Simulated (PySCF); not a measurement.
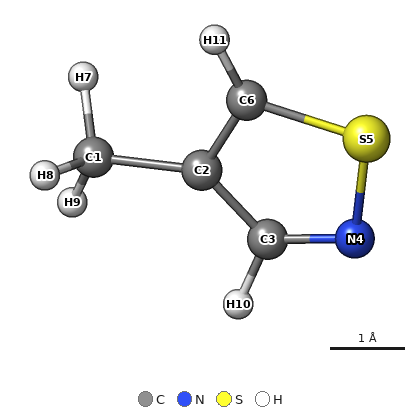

Fig. 1: The structure (ball-and-stick view, seen at a tilt; atoms are numbered from 1 in the order of the input). Bond lengths as drawn: C–C 1.38 to 1.55 Å, C–H 1.04 to 1.12 Å, C–N 1.30 Å, C–S 1.73 Å and N–S 1.64 Å.

# C4H5NS: NMR shielding calculation

The run: NMR shielding calculation of C4H5NS (4-methylisothiazole), SMILES Cc1cnsc1. Method and program: GIAO PBE0/pcSseg-1 NMR shielding, non-relativistic, gas phase (PySCF 2.14.0).

The geometry comes from this level: GFN2-xTB, MD frame at 1000 fs, 600 K. It belongs to a series of runs on one base structure; here: MD frame at 1000 fs, 600 K. Figures and captions count atoms from 1; the log counts them from 0 in places.

### Input
```
{"job": {"kind": "nmr", "xc": "PBE0", "basis": "pcSseg-1", "pop": false}, "charge": 0, "multiplicity": 1}
C     -1.346300    -0.208100    -0.319800
C      0.176100    -0.503800    -0.226500
C      0.770900    -1.694200     0.131100
N      2.066800    -1.727600     0.165300
S      2.640000    -0.341000    -0.503900
C      1.092700     0.397800    -0.716000
H     -1.510000     0.310500    -1.304200
H     -1.631700     0.498400     0.451600
H     -1.955600    -1.035300    -0.174000
H      0.184100    -2.382900     0.700300
H      0.949200     1.425000    -1.020500
```

The first line tells a small driver script what to run in PySCF; the rest is the geometry in Å.

Run on 1 CPU thread, shared host.

Run as:
```bash
OMP_NUM_THREADS=1 python <driver script> task.json out
```

### Output
```
coarse grid: 10136 points
cycle   1  E = -607.8478235836  dE =  1.071e+00  |g| = 3.320e-01  |ddm| = 3.316e+00
cycle   2  E = -607.8233277747  dE =  2.450e-02  |g| = 4.547e-01  |ddm| = 8.586e-01
cycle   3  E = -607.8737622069  dE = -5.043e-02  |g| = 1.137e-01  |ddm| = 5.603e-01
cycle   4  E = -607.8766051072  dE = -2.843e-03  |g| = 4.192e-02  |ddm| = 1.278e-01
cycle   5  E = -607.8770076349  dE = -4.025e-04  |g| = 1.567e-02  |ddm| = 5.972e-02
cycle   6  E = -607.8770694440  dE = -6.181e-05  |g| = 5.221e-03  |ddm| = 2.031e-02
cycle   7  E = -607.8770752554  dE = -5.811e-06  |g| = 1.311e-03  |ddm| = 4.580e-03
final grid: 94432 points
cycle   8  E = -607.9138459189  dE = -1.618e-05  |g| = 8.918e-03  |ddm| = 2.565e-02
cycle   9  E = -607.9138224733  dE =  2.345e-05  |g| = 1.301e-02  |ddm| = 2.076e-02
cycle  10  E = -607.9138647777  dE = -4.230e-05  |g| = 1.275e-03  |ddm| = 1.410e-02
cycle  11  E = -607.9138652056  dE = -4.278e-07  |g| = 3.491e-04  |ddm| = 1.637e-03
cycle  12  E = -607.9138652335  dE = -2.795e-08  |g| = 1.315e-04  |ddm| = 4.355e-04
cycle  13  E = -607.9138652372  dE = -3.738e-09  |g| = 5.665e-05  |ddm| = 1.489e-04
cycle  14  E = -607.9138652379  dE = -6.276e-10  |g| = 1.797e-05  |ddm| = 5.609e-05
```

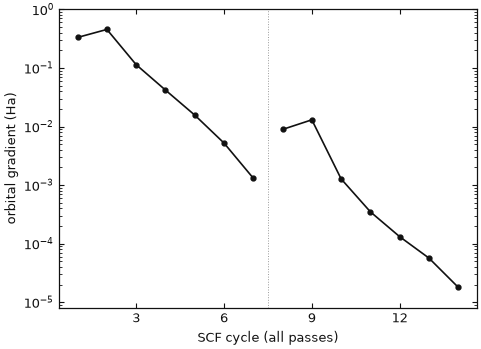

Fig. 2: Convergence of the self-consistent field: orbital gradient against the SCF cycle. The dotted line marks the change from a coarse to the final integration grid. The first 7 cycles use a coarse grid, the final grid takes over at cycle 8, and the field converges after 14 cycles in all.

```
converged SCF energy = -607.9138652379

GIAO shielding tensors (ppm)
atom      isotropic    diamagn.    paramagn.     s11        s22        s33       span
  0 C      171.140     246.217     -75.077    157.215    163.943    192.262     35.047
  1 C       46.350     259.460    -213.109    -33.830     30.993    141.887    175.717
  2 C       32.080     251.472    -219.392    -46.819     25.009    118.050    164.870
  3 N      -87.744     329.872    -417.616   -336.127   -142.874    215.768    551.894
  4 S       67.171    1056.754    -989.583    -95.850    117.622    179.740    275.590
  5 C       26.149     257.009    -230.860    -79.951     24.709    133.688    213.639
  6 H       28.122      28.598      -0.476     22.330     27.926     34.110     11.780
  7 H       29.399      30.235      -0.837     25.334     27.393     35.468     10.134
  8 H       30.458      30.836      -0.379     25.521     29.229     36.623     11.102
  9 H       23.621      30.270      -6.648     20.118     24.261     26.486      6.367
 10 H       22.864      32.044      -9.180     20.257     22.098     26.238      5.981
```

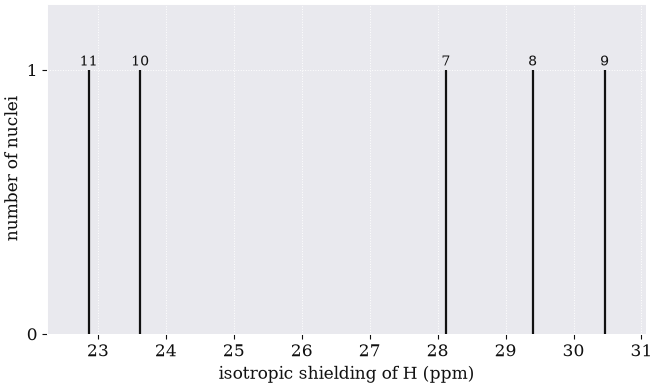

Fig. 3: Isotropic shieldings of the hydrogen nuclei in this fixed geometry, labelled by atom number; shielding grows to the right, so chemical shift grows to the left. The least shielded is H11 (22.9 ppm), the most shielded H9 (30.5 ppm).

### Results in brief

- outcome: converged
- total energy: −607.913865 hartree
- HOMO: −7.38 eV
- LUMO: −1.06 eV
- dipole moment: 2.93 D
- isotropic shielding, C: 26.1 to 171.1 ppm
- isotropic shielding, N: −87.7 ppm
- isotropic shielding, S: 67.2 ppm
- isotropic shielding, H: 22.9 to 30.5 ppm
- wall time: 26 s
- peak memory: 0.68 GiB

Hardware used: one thread of AMD EPYC. The machine was shared with other jobs.
